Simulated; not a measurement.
# BGaH6Si (SMILES [BH3-][Ga+][SiH3]): what the fields show

Input

```
crystal:
  periodic: [false, false, false]
  atoms:
    - {symbol: B, position_ang: [-0.328063, 1.699396, 2.282234]}
    - {symbol: Ga, position_ang: [-0.989246, 0.717163, 0.640297]}
    - {symbol: Si, position_ang: [-1.802470, -0.479360, -1.366674]}
    - {symbol: H, position_ang: [0.144846, 0.812236, 2.970538]}
    - {symbol: H, position_ang: [0.484937, 2.486272, 1.830041]}
    - {symbol: H, position_ang: [-1.341151, 2.209068, 2.727988]}
    - {symbol: H, position_ang: [-2.494620, 0.472101, -2.289349]}
    - {symbol: H, position_ang: [-0.656012, -1.105637, -2.093963]}
    - {symbol: H, position_ang: [-2.765688, -1.552991, -0.972747]}
basis:
  gaussian:
    orbitals: def2-TZVPD
hamiltonian:
  xc: {name: PBE0}
output: {forces: true, orbitals: {seedname: orbitals}}
```

Command:

```sh
dft run input.yaml --threads 2 --pin off --max-ram 4350MiB --events-out events.jsonl --progress --plain --runs-dir runs
```

Geometry: PBE0-D3(BJ)/pcseg-1.

Theory: isolated molecule in a Gaussian basis; Kohn-Sham density functional theory, functional PBE0.

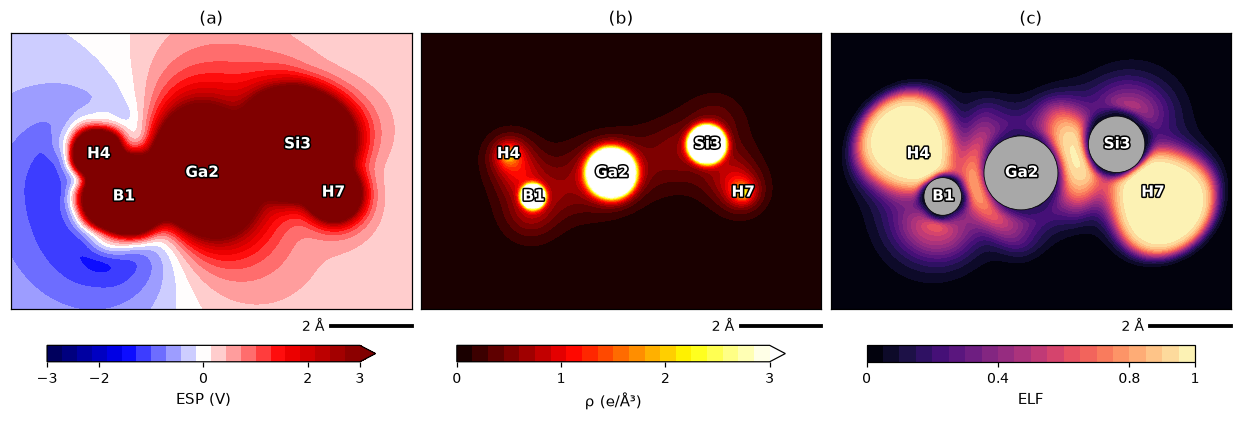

Figure 1. (a) electrostatic potential; (b) electron density; (c) ELF on the plane of atoms Ga2, Si3 and H7. Grey discs cover the atomic cores in the ELF map.

**Read the bonding off the picture.**

The plane passes through B, Ga, Si and H nuclei. Ga–B (2.02 Å): ρ at the midpoint is about 0.65 e/Å³; the ELF peaks at about 0.80 between the atoms (a covalent bond). Ga–Si (2.47 Å): the density is about 0.51 e/Å³ at the midpoint; the ELF peaks at about 0.95 between the atoms (a shared electron pair). B–H (1.22 Å): the density is about 1.1 e/Å³ at the midpoint; the ELF climbs to about 1 towards the hydrogen, as it does in any bond to H; an ordinary covalent bond to hydrogen. Si–H (1.50 Å): ρ at the midpoint is about 0.78 e/Å³; the ELF climbs to about 1 towards the hydrogen. In this plane, outside the dense part of the molecule, the potential is most negative (−1.4 V) near H4 and H6, which lies off the plane.

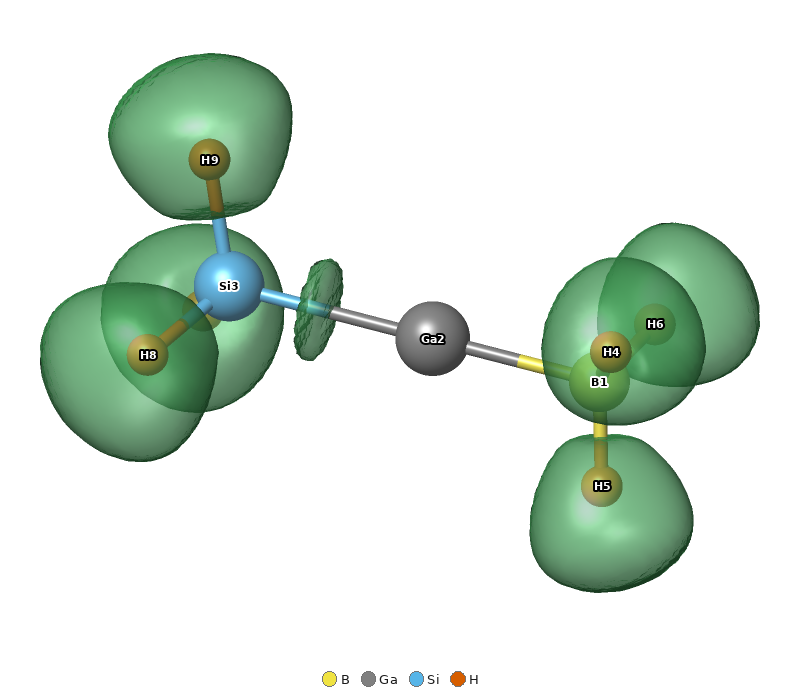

Figure 2. Isosurface of the ELF at 0.9 (green), seen at an oblique angle. Only the valence region is drawn (cores and ρ < 0.01 e/Å³ removed).

**What do the ELF domains correspond to?**

The ELF exceeds this value in one region between bonded Ga–Si atoms (shared pairs) and six regions around hydrogen nuclei.

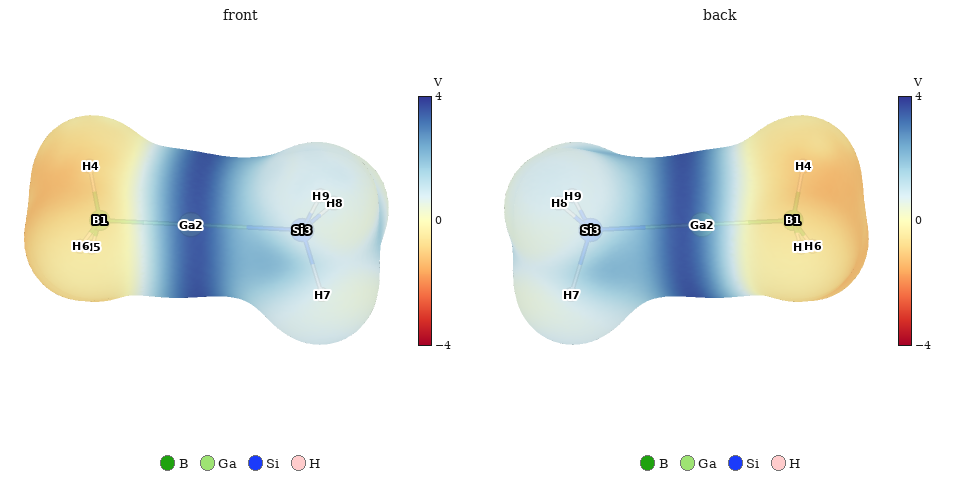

Figure 3. The molecular electrostatic potential painted on the density surface at 0.004 e/bohr³, seen from the front and from behind; red is negative and blue positive.

**Describe the electrostatic potential map.**

The most negative region (about −1.3 V) lies over H5, the most positive (about +3.6 V) over Ga2.

**How polar is the molecule by this calculation?**

Its dipole moment is 3.78 D.

Run time: the run behind this (9 atoms in its input) took 6 s on 2 threads of Intel Xeon Platinum 8259CL (Skylake/Cascade Lake). The host was shared with other jobs. The program was a development build.
